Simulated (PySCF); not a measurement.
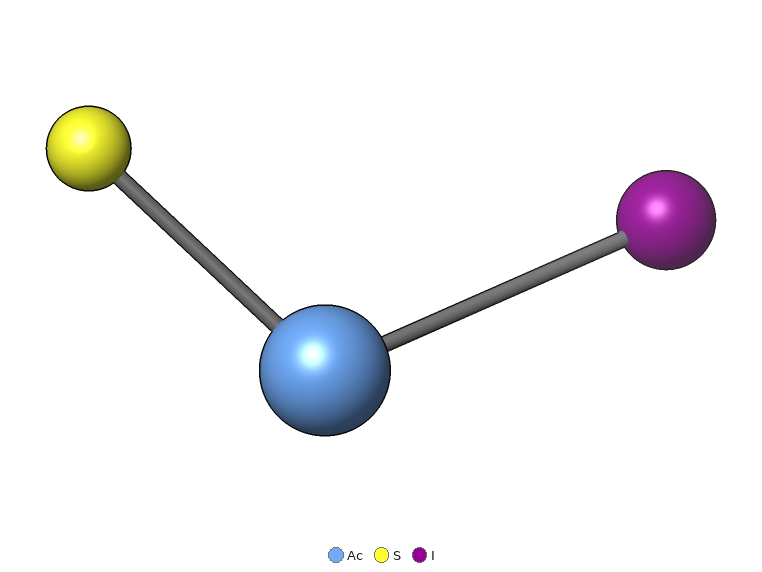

Charge 0, singlet. Computed geometry: PBE0/RSC97/def2-TZVP with core potentials optimisation. Properties computed with RKS-based PBE0, Ac Stuttgart RSC 1997 with ECP60, S def2-TZVP, I def2-TZVP with ECP28; scalar-relativistic core potentials; density fitting (PySCF 2.14.0).

Computed properties:

The species is AcSI.
- dipole moment: 8.76 D
- HOMO energy (Kohn–Sham orbital): −6.08 eV
- LUMO energy (Kohn–Sham orbital): −2.67 eV
- HOMO–LUMO gap: 3.40 eV
- mean static polarisability: 114.1 bohr³
- ideal-gas entropy at 298 K (rigid rotor, harmonic): 342.7 J/(mol K)
- harmonic zero-point energy: 3.8 kJ/mol

The search tried a few shapes and spins; others may lie lower.

Timing: the PySCF run behind this (3 atoms in its input) took 2.2 min (wall time) on 8 threads (processor not recorded).
